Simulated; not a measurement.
# Al4Os: from a guess to a relaxed structure, part 2 of 4

Aim: relax a trial structure of Al4Os and see where it ends.

DFT PBE, scalar-relativistic, plane waves, PAW. Earlier steps stand in the parts before.

## (3) Rough relaxation on the coarse mesh

Input file input.yaml:

```yaml
crystal:
  lattice:
    - [3.33437277, 0.0, 0.0]
    - [-1.66718639, 2.88765152, 0.0]
    - [0.0, 0.0, 7.93671713]
  atoms:
    - { symbol: Al, position: [0.33333333, 0.66666667, 0.34832473] }
    - { symbol: Al, position: [0.66666667, 0.33333333, 0.34832473] }
    - { symbol: Al, position: [0.66666667, 0.33333333, 0.65167527] }
    - { symbol: Al, position: [0.33333333, 0.66666667, 0.65167527] }
    - { symbol: Os, position: [0.0, 0.0, 0.5] }
basis:
  ecutwfc: 420
kpoints:
  mp_grid: { grid: [6, 6, 2] }
hamiltonian:
  xc: pbe
scf:
  occupations: { method: gaussian, width: 0.1 }
  lower_state_search: "off"
output:
  forces: true
  stress: true
  eigenvalues: true
relax:
  adjacent_minimum: "off"
  f_tol: 0.04
  max_steps: 70
  cell: { stress_tol: 0.4 }
```

Command:

```bash
$ dft run input.yaml --threads 1 --pin off --max-ram 2560MiB --backend cpu --events-out ev --progress --plain --runs-dir out
```

Standard output:

```text
Warning: RAYON_NUM_THREADS=1 ignored (pool sized by the plan → 1); use --threads N
Engine: dft, x86_64-unknown-linux-gnu
Pseudopotentials: kind: paw
Pseudopotential: Al, paw, valence charge 3, recommended cutoff 420 eV (normal), Al.paw
Pseudopotential: Os, paw, valence charge 16, recommended cutoff 420 eV (normal), Os.paw
Functional definition: PBE
  parameter kappa = 0.804
  parameter beta = 0.06672455060314922
  exchange = pbe_x(kappa = kappa, mu = beta*pi^2/3)
  correlation = pbe_c(beta = beta)
Crystal: 5 atoms, lattice volume = 76.419 Å³
Basis set: ecut = 420 eV, 1527 PW (Γ), exchange–correlation on 48×48×108 points (8 copies of the dense FFT grid, shifted against one another)
Bands: 19, of which v1, the nominal top of the filled ones, is band 14 counted from 1 (13 counted from 0)
Symmetry: 24 space group operations
Space group: P6/mmm (ITA 191), of the structure as read, at distance tolerance 4.2e-5 Å
k-points: 14 of 72
Non-local potential: Al, projectors of the file, l = 0: 2, l = 1: 2, l = 2: 1
Non-local potential: Os, projectors of the file, l = 0: 3, l = 1: 2, l = 2: 2, l = 3: 1
PAW form: soft (Blöchl's): semilocal exchange-correlation on the pseudo side does not see the compensation charge
PAW one-centre angular grid: Al, 110 points (default); XC on 64 Gauss nodes
PAW one-centre angular grid: Os, 590 points (default); XC on 64 Gauss nodes
Initial density: superposition of atomic densities (neutral atoms: chi_scale 0, normalization atom), corrected by the library's trained network
Initial wavefunctions: pseudopotential atomic-orbital guess
Functional: x = pbe(κ = 0.804, μ = 0.2195149727645171), c = pbe(β = 0.06672455060314922)
SCF iter   1: F=—  HF=-13510.603142 eV  |F-HF|=—  |Δ(HF+E_count)|=         —  Δρ=1.30e-2  dr2=2.35e-1  ethr=1.77e-3  ⟨swp⟩=11.0  Hψ=2226  notcnv=0
preconditioner: auto → LDOS  [metal: Δε(μ)=0.052 eV  Ē_g=8.606 eV  σ=0.100 eV  W_gap=0.28  n_scr=10 (ndim 8)  ℏωp=19.0 eV  f_vac=0.205  D(μ)=4.77/eV (n_scr^D=50)  β→1.0]
SCF iter   2: F=—  HF=-13510.573475 eV  |F-HF|=—  |Δ(HF+E_count)|=   2.97e-2  Δρ=9.19e-3  dr2=6.72e-2  ethr=8.41e-4  ⟨swp⟩=3.6  Hψ=691  notcnv=0  defer=7
SCF iter   3: F=—  HF=-13510.559934 eV  |F-HF|=—  |Δ(HF+E_count)|=   1.35e-2  Δρ=2.08e-3  dr2=1.63e-2  ethr=2.40e-4  ⟨swp⟩=3.9  Hψ=666  notcnv=0  defer=7
SCF iter   4: F=—  HF=-13510.558664 eV  |F-HF|=—  |Δ(HF+E_count)|=   1.27e-3  Δρ=1.07e-3  dr2=4.05e-3  ethr=5.81e-5  ⟨swp⟩=1.4  Hψ=303  notcnv=0  defer=6
SCF iter   5: F=—  HF=-13510.558473 eV  |F-HF|=—  |Δ(HF+E_count)|=   1.91e-4  Δρ=2.51e-4  dr2=7.29e-5  ethr=1.45e-5  ⟨swp⟩=2.3  Hψ=309  notcnv=0  defer=6
SCF iter   6: F=—  HF=-13510.558474 eV  |F-HF|=—  |Δ(HF+E_count)|=   3.76e-7  Δρ=8.83e-5  dr2=5.46e-6  ethr=2.60e-7  ⟨swp⟩=3.6  Hψ=551  notcnv=0  defer=6
SCF iter   7: F=—  HF=-13510.558475 eV  |F-HF|=—  |Δ(HF+E_count)|=   1.21e-6  Δρ=2.72e-5  dr2=5.96e-7  ethr=1.95e-8  ⟨swp⟩=3.9  Hψ=579  notcnv=0  defer=6
SCF iter   8: F=-13510.558475 eV  HF=-13510.558475 eV  |F-HF|=1.57e-8  |Δ(HF+E_count)|=   2.07e-7  Δρ=8.14e-6  dr2=8.15e-8  ethr=3.57e-10  ⟨swp⟩=17.6  Hψ=1992  notcnv=0
SCF 1 converged in 8 iterations: F = -13510.558475 eV  dr2 = 8.15e-8
relax step   1: F+E_penalty+E_count = -13510.55847491 eV  Δ(F+E_penalty+E_count) = +0.000e0 eV  max|allowed force component| = 6.923e0 eV/Å  Δτ_max = 0.0000 Å  P = +154.470 GPa  Ω = 76.419 Å³  (8 SCF iters, dr2 threshold 1.00e-7 eV, accepted)
Crystal: 5 atoms, lattice volume = 85.150 Å³
Basis set: ecut = 420 eV, 1653 PW (Γ), exchange–correlation on 48×48×108 points (8 copies of the dense FFT grid, shifted against one another)
Initial density: handed on by an earlier stage of this run
Initial wavefunctions: those handed on with the density
SCF iter   1: F=—  HF=-13519.773477 eV  |F-HF|=—  |Δ(HF+E_count)|=         —  Δρ=1.83e-2  dr2=1.44e0  ethr=3.10e-3  ⟨swp⟩=8.4  Hψ=1564  notcnv=0
preconditioner: auto → LDOS  [metal: Δε(μ)=0.080 eV  Ē_g=7.649 eV  σ=0.100 eV  W_gap=0.42  n_scr=22 (ndim 8)  ℏωp=18.0 eV  f_vac=0.203  D(μ)=3.16/eV (n_scr^D=24)  β→1.0]
SCF iter   2: F=—  HF=-13519.542668 eV  |F-HF|=—  |Δ(HF+E_count)|=   2.31e-1  Δρ=1.04e-2  dr2=1.10e-1  ethr=3.10e-3  ⟨swp⟩=2.7  Hψ=475  notcnv=0  defer=7
SCF iter   3: F=—  HF=-13519.541029 eV  |F-HF|=—  |Δ(HF+E_count)|=   1.64e-3  Δρ=4.26e-3  dr2=6.49e-2  ethr=3.92e-4  ⟨swp⟩=6.6  Hψ=667  notcnv=0  defer=8
SCF iter   4: F=—  HF=-13519.529252 eV  |F-HF|=—  |Δ(HF+E_count)|=   1.18e-2  Δρ=8.45e-4  dr2=5.02e-4  ethr=2.32e-4  ⟨swp⟩=2.5  Hψ=479  notcnv=0  defer=7
SCF iter   5: F=—  HF=-13519.529459 eV  |F-HF|=—  |Δ(HF+E_count)|=   2.08e-4  Δρ=1.73e-4  dr2=6.40e-5  ethr=1.79e-6  ⟨swp⟩=3.4  Hψ=567  notcnv=0  defer=7
SCF iter   6: F=—  HF=-13519.529681 eV  |F-HF|=—  |Δ(HF+E_count)|=   2.22e-4  Δρ=4.68e-5  dr2=1.89e-6  ethr=2.29e-7  ⟨swp⟩=3.2  Hψ=426  notcnv=0  defer=7
SCF iter   7: F=-13519.529684 eV  HF=-13519.529684 eV  |F-HF|=2.68e-7  |Δ(HF+E_count)|=   2.37e-6  Δρ=1.25e-5  dr2=4.97e-7  ethr=1.79e-9  ⟨swp⟩=12.1  Hψ=1707  notcnv=0
SCF 2 converged in 7 iterations: F = -13519.529684 eV  dr2 = 4.97e-7
relax step   2: F+E_penalty+E_count = -13519.52968377 eV  Δ(F+E_penalty+E_count) = -8.971e0 eV  max|allowed force component| = 3.857e0 eV/Å  Δτ_max = 0.0458 Å  P = +94.901 GPa  Ω = 85.150 Å³  energy of the carried Pulay correction = -4.026e-3 eV  (7 SCF iters, dr2 threshold 5.00e-7 eV, accepted)
Crystal: 5 atoms, lattice volume = 94.151 Å³
Basis set: ecut = 420 eV, 1791 PW (Γ), exchange–correlation on 48×48×108 points (8 copies of the dense FFT grid, shifted against one another)
iter 1 solved again at ethr=2.97e-3 eV; its pass at ethr=3.10e-3 eV (dr2=8.33e-1 eV) is discarded
SCF iter   1: F=—  HF=-13525.214780 eV  |F-HF|=—  |Δ(HF+E_count)|=         —  Δρ=1.23e-2  dr2=8.42e-1  ethr=2.97e-3  ⟨swp⟩=1.0  Hψ=1879  notcnv=0
preconditioner: auto → LDOS  [metal: Δε(μ)=0.034 eV  Ē_g=7.019 eV  σ=0.100 eV  W_gap=0.19  n_scr=22 (ndim 8)  ℏωp=17.1 eV  f_vac=0.201  D(μ)=3.44/eV (n_scr^D=36)  β→1.0]
SCF iter   2: F=—  HF=-13525.093513 eV  |F-HF|=—  |Δ(HF+E_count)|=   1.21e-1  Δρ=7.43e-3  dr2=7.79e-2  ethr=2.97e-3  ⟨swp⟩=2.2  Hψ=402  notcnv=0
SCF iter   3: F=—  HF=-13525.092298 eV  |F-HF|=—  |Δ(HF+E_count)|=   1.22e-3  Δρ=3.08e-3  dr2=4.50e-2  ethr=2.78e-4  ⟨swp⟩=2.6  Hψ=633  notcnv=0  defer=7
SCF iter   4: F=—  HF=-13525.083592 eV  |F-HF|=—  |Δ(HF+E_count)|=   8.71e-3  Δρ=8.19e-4  dr2=1.90e-3  ethr=1.61e-4  ⟨swp⟩=2.2  Hψ=383  notcnv=0  defer=7
SCF iter   5: F=—  HF=-13525.083471 eV  |F-HF|=—  |Δ(HF+E_count)|=   1.21e-4  Δρ=2.34e-4  dr2=9.80e-5  ethr=6.79e-6  ⟨swp⟩=2.1  Hψ=399  notcnv=0  defer=7
SCF iter   6: F=—  HF=-13525.083882 eV  |F-HF|=—  |Δ(HF+E_count)|=   4.11e-4  Δρ=8.70e-5  dr2=1.80e-5  ethr=3.50e-7  ⟨swp⟩=2.3  Hψ=386  notcnv=0  defer=7
SCF iter   7: F=—  HF=-13525.083889 eV  |F-HF|=—  |Δ(HF+E_count)|=   7.77e-6  Δρ=2.53e-5  dr2=1.15e-6  ethr=6.43e-8  ⟨swp⟩=2.4  Hψ=404  notcnv=0  defer=7
SCF iter   8: F=-13525.083889 eV  HF=-13525.083889 eV  |F-HF|=1.18e-8  |Δ(HF+E_count)|=   2.52e-8  Δρ=7.12e-6  dr2=5.16e-8  ethr=1.79e-9  ⟨swp⟩=9.3  Hψ=1483  notcnv=0
SCF 3 converged in 8 iterations: F = -13525.083889 eV  dr2 = 5.16e-8
relax step   3: F+E_penalty+E_count = -13525.08388944 eV  Δ(F+E_penalty+E_count) = -5.554e0 eV  max|allowed force component| = 1.953e0 eV/Å  Δτ_max = 0.0343 Å  P = +56.662 GPa  Ω = 94.151 Å³  energy of the carried Pulay correction = -7.749e-3 eV  (8 SCF iters, dr2 threshold 5.00e-7 eV, accepted)
[... from here on, the SCF cycles and remarks between the steps are left out ...]
relax step   4: F+E_penalty+E_count = -13528.47170812 eV  Δ(F+E_penalty+E_count) = -3.388e0 eV  max|allowed force component| = 8.340e-1 eV/Å  Δτ_max = 0.0203 Å  P = +31.322 GPa  Ω = 103.427 Å³  energy of the carried Pulay correction = -1.120e-2 eV  (8 SCF iters, dr2 threshold 5.00e-7 eV, accepted)
relax step   5: F+E_penalty+E_count = -13530.29893865 eV  Δ(F+E_penalty+E_count) = -1.827e0 eV  max|allowed force component| = 2.687e-1 eV/Å  Δτ_max = 0.0057 Å  P = +14.802 GPa  Ω = 112.311 Å³  energy of the carried Pulay correction = -1.420e-2 eV  (7 SCF iters, dr2 threshold 5.00e-7 eV, accepted)
relax step   6: F+E_penalty+E_count = -13531.07386453 eV  Δ(F+E_penalty+E_count) = -7.749e-1 eV  max|allowed force component| = 1.528e-1 eV/Å  Δτ_max = 0.0074 Å  P = +3.558 GPa  Ω = 119.096 Å³  energy of the carried Pulay correction = -1.631e-2 eV  (8 SCF iters, dr2 threshold 5.00e-7 eV, accepted)
relax step   7: F+E_penalty+E_count = -13531.20260944 eV  Δ(F+E_penalty+E_count) = -1.287e-1 eV  max|allowed force component| = 1.480e-1 eV/Å  Δτ_max = 0.0612 Å  P = +0.247 GPa  Ω = 116.505 Å³  energy of the carried Pulay correction = -1.552e-2 eV  (7 SCF iters, dr2 threshold 5.00e-7 eV, accepted)
relax step   8: F+E_penalty+E_count = -13531.30593136 eV  Δ(F+E_penalty+E_count) = -1.033e-1 eV  max|allowed force component| = 1.495e-1 eV/Å  Δτ_max = 0.0718 Å  P = -1.023 GPa  Ω = 111.510 Å³  energy of the carried Pulay correction = -1.394e-2 eV  (7 SCF iters, dr2 threshold 5.00e-7 eV, accepted)
relax step   9: F+E_penalty+E_count = -13531.46425735 eV  Δ(F+E_penalty+E_count) = -1.583e-1 eV  max|allowed force component| = 3.074e-1 eV/Å  Δτ_max = 0.0732 Å  P = -1.513 GPa  Ω = 105.812 Å³  energy of the carried Pulay correction = -1.203e-2 eV  (7 SCF iters, dr2 threshold 5.00e-7 eV, accepted)
relax step  10: F+E_penalty+E_count = -13531.77577255 eV  Δ(F+E_penalty+E_count) = -3.115e-1 eV  max|allowed force component| = 6.958e-1 eV/Å  Δτ_max = 0.0788 Å  P = -1.814 GPa  Ω = 99.889 Å³  energy of the carried Pulay correction = -9.927e-3 eV  (6 SCF iters, dr2 threshold 5.00e-7 eV, accepted)
relax step  11: F+E_penalty+E_count = -13532.23942726 eV  Δ(F+E_penalty+E_count) = -4.637e-1 eV  max|allowed force component| = 9.994e-1 eV/Å  Δτ_max = 0.0843 Å  P = -1.796 GPa  Ω = 94.048 Å³  energy of the carried Pulay correction = -7.709e-3 eV  (6 SCF iters, dr2 threshold 5.00e-7 eV, accepted)
relax step  12: F+E_penalty+E_count = -13532.72577535 eV  Δ(F+E_penalty+E_count) = -4.863e-1 eV  max|allowed force component| = 1.237e0 eV/Å  Δτ_max = 0.0924 Å  P = -0.815 GPa  Ω = 88.116 Å³  energy of the carried Pulay correction = -5.298e-3 eV  (6 SCF iters, dr2 threshold 5.00e-7 eV, accepted)
relax step  13: F+E_penalty+E_count = -13533.17609013 eV  Δ(F+E_penalty+E_count) = -4.503e-1 eV  max|allowed force component| = 4.820e-1 eV/Å  Δτ_max = 0.1613 Å  P = +2.839 GPa  Ω = 81.240 Å³  energy of the carried Pulay correction = -2.278e-3 eV  (6 SCF iters, dr2 threshold 5.00e-7 eV, accepted)
relax step  14: F+E_penalty+E_count = -13533.22319345 eV  Δ(F+E_penalty+E_count) = -4.710e-2 eV  max|allowed force component| = 1.975e-3 eV/Å  Δτ_max = 0.0406 Å  P = +0.677 GPa  Ω = 82.665 Å³  energy of the carried Pulay correction = -2.926e-3 eV  (6 SCF iters, dr2 threshold 5.00e-7 eV, accepted)
relax step  15: F+E_penalty+E_count = -13533.22620941 eV  Δ(F+E_penalty+E_count) = -3.016e-3 eV  max|allowed force component| = 1.411e-2 eV/Å  Δτ_max = 0.0008 Å  P = -0.188 GPa  Ω = 82.933 Å³  energy of the carried Pulay correction = -3.046e-3 eV  (6 SCF iters, dr2 threshold 5.00e-7 eV, accepted)
relax step  16: F+E_penalty+E_count = -13533.58472467 eV  Δ(F+E_penalty+E_count) = -3.585e-1 eV  max|allowed force component| = 1.642e-2 eV/Å  Δτ_max = 0.0000 Å  P = +4.045 GPa  Ω = 82.933 Å³  stress off target by 5.94e0 GPa  SCF on the basis re-selected at this cell (its energy is not comparable with the rows above)  (7 SCF iters)
relax step  17: F+E_penalty+E_count = -13533.63660079 eV  Δ(F+E_penalty+E_count) = -5.188e-2 eV  max|allowed force component| = 3.061e-2 eV/Å  Δτ_max = 0.0099 Å  P = +0.817 GPa  Ω = 85.108 Å³  energy of the carried Pulay correction = -8.615e-4 eV  (6 SCF iters, dr2 threshold 5.00e-7 eV, accepted)
relax step  18: F+E_penalty+E_count = -13533.63904289 eV  Δ(F+E_penalty+E_count) = -2.442e-3 eV  max|allowed force component| = 2.449e-2 eV/Å  Δτ_max = 0.0071 Å  P = -0.388 GPa  Ω = 86.008 Å³  energy of the carried Pulay correction = -1.285e-3 eV  (6 SCF iters, dr2 threshold 5.00e-7 eV, accepted)
relax step  19: F+E_penalty+E_count = -13533.64015246 eV  Δ(F+E_penalty+E_count) = -1.110e-3 eV  max|allowed force component| = 6.665e-3 eV/Å  Δτ_max = 0.0029 Å  P = +0.003 GPa  Ω = 85.718 Å³  energy of the carried Pulay correction = -1.144e-3 eV  (6 SCF iters, dr2 threshold 5.00e-7 eV, accepted)
iter 1 solved again at ethr=5.07e-8 eV; its pass at ethr=3.10e-3 eV (dr2=1.42e-5 eV) is discarded
SCF iter   1: F=—  HF=-13533.641364 eV  |F-HF|=—  |Δ(HF+E_count)|=         —  Δρ=1.62e-4  dr2=8.20e-7  ethr=5.07e-8  ⟨swp⟩=3.8  Hψ=2237  notcnv=0
preconditioner: auto → Kerker (q_TF=auto, 2.264 Å⁻¹)  [metal: Δε(μ)=0.111 eV  Ē_g=6.027 eV  σ=0.100 eV  W_gap=0.44  n_scr=20 (ndim 8)  ℏωp=17.9 eV  f_vac=0.000  D(μ)=3.53/eV (n_scr^D=22)]
SCF iter   2: F=—  HF=-13533.641263 eV  |F-HF|=—  |Δ(HF+E_count)|=   1.00e-4  Δρ=8.20e-5  dr2=1.76e-7  ethr=2.93e-9  ⟨swp⟩=2.0  Hψ=402  notcnv=0
iter 3 did not close the SCF: its close was put off for the readings that it lacked (scf_convergence_deferred on its scf_iter line)
SCF iter   3: F=-13533.641292 eV  HF=-13533.641292 eV  |F-HF|=2.18e-7  |Δ(HF+E_count)|=   2.84e-5  Δρ=7.36e-6  dr2=2.46e-9  ethr=6.30e-10  ⟨swp⟩=2.7  Hψ=458  notcnv=0
iter 4 did not close the SCF: its close was put off for the readings that it lacked (scf_convergence_deferred on its scf_iter line)
SCF iter   4: F=-13533.641292 eV  HF=-13533.641292 eV  |F-HF|=2.91e-11  |Δ(HF+E_count)|=   2.18e-7  Δρ=4.72e-7  dr2=1.25e-10  ethr=8.79e-12  ⟨swp⟩=2.3  Hψ=464  notcnv=0
iter 5 did not close the SCF: its close was put off for the readings that it lacked (scf_convergence_deferred on its scf_iter line)
SCF iter   5: F=-13533.641292 eV  HF=-13533.641292 eV  |F-HF|=1.09e-11  |Δ(HF+E_count)|=  5.28e-11  Δρ=5.85e-8  dr2=5.08e-12  ethr=1.00e-12  ⟨swp⟩=1.1  Hψ=267  notcnv=0
SCF iter   6: F=-13533.641292 eV  HF=-13533.641292 eV  |F-HF|=1.82e-12  |Δ(HF+E_count)|=  1.82e-12  Δρ=2.53e-8  dr2=1.11e-12  ethr=1.00e-12  ⟨swp⟩=1.2  Hψ=638  notcnv=0
SCF 20 converged in 6 iterations: F = -13533.641292 eV  dr2 = 1.11e-12
relax step  20: F+E_penalty+E_count = -13533.64129206 eV  Δ(F+E_penalty+E_count) = -1.140e-3 eV  max|allowed force component| = 6.670e-3 eV/Å  Δτ_max = 0.0000 Å  P = -0.004 GPa  Ω = 85.718 Å³  stress off target by 9.41e-2 GPa  SCF on the basis re-selected at this cell (its energy is not comparable with the rows above)  (6 SCF iters)
basis re-selected at this cell: Δ(F+E_penalty+E_count) = -1.140e-3 eV, ΔP = -0.008 GPa vs the last step (what re-selecting the basis moved, of the pressure what is left beyond the Pulay correction that the steps carried, after the strain that the cell walked since its last selection, with what the two solves' SCF thresholds leave and, on support functions, any second-order correction that the steps lacked; it is no measure of the basis error at this ecutwfc). This SCF's stress stands 9.41e-2 GPa from its target on what of the cell is left free (relax.cell.stress_tol is 4.00e-1 GPa) and its largest allowed force component is 6.67e-3 eV/Å (relax.f_tol is 4.00e-2 eV/Å): within both
SCF converged after 6 iterations
Free energy (F): -13533.641292 eV
Harris-Foulkes:  -13533.641292 eV  (|F-HF|=1.82e-12)
Internal energy: -13533.623638 eV  (E = F + TS)
E sigma→0 (E₀):  -13533.632465 eV
Entropy (-TS):   -0.017654 eV (-3.531 meV/atom)
Fermi energy:    9.433926 eV
--- Per-component energies (eV) ---
  E_band       = -243.513570
  E_kinetic    = 655.278298
  E_local      = -2122.732143  (includes V_loc(G=0)·N_el)
  E_nonlocal   = 40.581965
  E_hartree    = 903.701031
  E_xc         = -425.036263
  E_vxc        = -398.888970  (∫ρ·V_xc dr)
  E_paw        = -10882.119010  (= ΣΔE_a)
  E_vpaw       = -225.154678  (= ΣTr[D̂ρ^β])
  E_aug_tail   = -0.000080  (compensation charges beyond the density's cutoff)
  E_ewald      = -1703.297438
  E_smearing   = -0.017654  (= −TS)
  E_closure    = -0.000000  (closes the sum)
  Σ components = -13533.641292   (vs F -13533.641292, Δ=0.00e0)
--- Forces (eV/Å), atoms counted from 1 ---
  atom   1  Al     0.00000000     0.00000000     0.00666972
  atom   2  Al    -0.00000000    -0.00000000     0.00666972
  atom   3  Al    -0.00000000    -0.00000000    -0.00666972
  atom   4  Al     0.00000000     0.00000000    -0.00666972
  atom   5  Os    -0.00000000     0.00000000     0.00000000
  max |Σ_I F_I| component: 5.55e-17 eV/Å
--- Stress (GPa, compression-positive) ---
        0.040796       0.000000       0.000000
        0.000000       0.040796      -0.000000
        0.000000      -0.000000      -0.094055
  P = ⅓ Tr σ = -0.0042 GPa (-0.042 kbar)
--- Band table (eV; the first three rows and the last of 14) ---
  k-point 0: bands = ["-75.6737", "-35.1822", "-35.1822", "-35.0134", "-0.9690", "4.2304", "4.3656", "5.7807", "5.7807", "7.6732", "7.6732", "9.2011", "9.3321", "10.8692", "10.8692", "11.1905", "11.1905", "11.7241", "11.7241"]
  k-point 1: bands = ["-75.6737", "-35.1822", "-35.1822", "-35.0134", "-0.2416", "1.2296", "5.9488", "5.9488", "7.4948", "7.4948", "7.6360", "9.6637", "9.6637", "10.0884", "10.5565", "11.0019", "11.6619", "11.6619", "12.7738"]
  k-point 2: bands = ["-75.6737", "-35.1831", "-35.1824", "-35.0133", "-0.6518", "4.3263", "4.6379", "4.9622", "5.9672", "7.4798", "7.6588", "8.3909", "9.4275", "9.6533", "10.2519", "11.3330", "11.3487", "12.1316", "12.6724"]
  k-point 13: bands = ["-75.6736", "-35.1849", "-35.1849", "-35.0129", "2.9278", "2.9278", "3.4765", "3.4765", "4.5711", "6.5318", "8.3852", "8.3852", "8.5511", "8.5511", "8.5845", "13.1770", "13.1770", "14.0368", "14.8232"]
--- Relaxed structure (18 steps of the walk, 18 accepted, 2 SCFs on fresh bases) ---
  F+E_penalty+E_count = -13533.64129206 eV   max|allowed force component| = 6.670e-3 eV/Å   (the final SCF, on the basis selected at the relaxed cell)
  cell:  # Å, volume = 85.7177 Å³
    - [4.306949888470318, 3.728765326473113e-9, -1.924211550000599e-27]
    - [-2.1534749474643644, 3.729928014377468, -1.9248152300472404e-18]
    - [7.714361508912607e-33, -5.2903592758016406e-18, 5.335810246757764]
  atoms:
    - { symbol: Al, position: [0.33333333333333337, 0.6666666666666667, 0.2522696527279099] }
    - { symbol: Al, position: [0.6666666666666667, 0.33333333333333326, 0.2522696527279099] }
    - { symbol: Al, position: [0.6666666666666667, 0.33333333333333326, 0.7477303472720901] }
    - { symbol: Al, position: [0.33333333333333337, 0.6666666666666667, 0.7477303472720901] }
    - { symbol: Os, position: [-6.7407548053553255e-34, 4.81482486096809e-34, 0.5000000000000001] }
```

Wall time 51 s (1 thread of Intel Xeon at 2.70GHz, shared host); peak memory 0.37 GiB.

Step by step:

```csv
step,energy from step 1 (eV/cell),largest force component (eV/Å),pressure (GPa),volume (Å³)
1,0.0000,6.9234,154.47,76.42
2,-8.9712,3.8572,94.90,85.15
3,-14.5254,1.9533,56.66,94.15
4,-17.9132,0.8340,31.32,103.43
5,-19.7405,0.2687,14.80,112.31
6,-20.5154,0.1528,3.56,119.10
7,-20.6441,0.1480,0.25,116.51
8,-20.7475,0.1495,-1.02,111.51
9,-20.9058,0.3074,-1.51,105.81
10,-21.2173,0.6958,-1.81,99.89
11,-21.6810,0.9994,-1.80,94.05
12,-22.1673,1.2368,-0.82,88.12
13,-22.6176,0.4820,2.84,81.24
14,-22.6647,0.0020,0.68,82.67
15,-22.6677,0.0141,-0.19,82.93
16,-23.0263,0.0164,4.05,82.93
17,-23.0781,0.0306,0.82,85.11
18,-23.0806,0.0245,-0.39,86.01
19,-23.0817,0.0067,0.00,85.72
20,-23.0828,0.0067,0.00,85.72
```

Step 1 is the start. Steps 16, 20 each repeat the geometry before them on a plane-wave basis chosen anew, so the energy can jump there without any move.

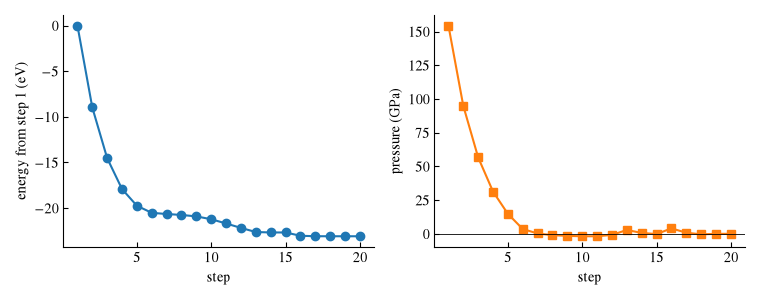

Energy and pressure along the relaxation.

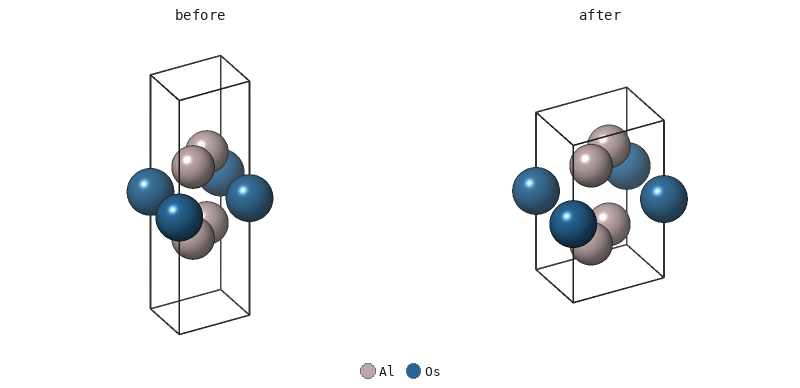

The structure before (left) and after (right) the relaxation, drawn at the same scale.

|  | before | after | change |
| --- | --- | --- | --- |
| a (Å) | 3.334 | 4.307 | +29.2 % |
| b (Å) | 3.334 | 4.307 | +29.2 % |
| c (Å) | 7.937 | 5.336 | -32.8 % |
| volume (Å³/atom) | 15.28 | 17.14 | +12.2 % |
| shortest distance (Å) | 1.925 | 2.487 | +29.2 % |
| space group (0.01 Å) | P6/mmm | P6/mmm | same |

The run keeps the 24 symmetry operations of the start, so it could not have lowered the symmetry.

(Part 2 of 4 ends here.)
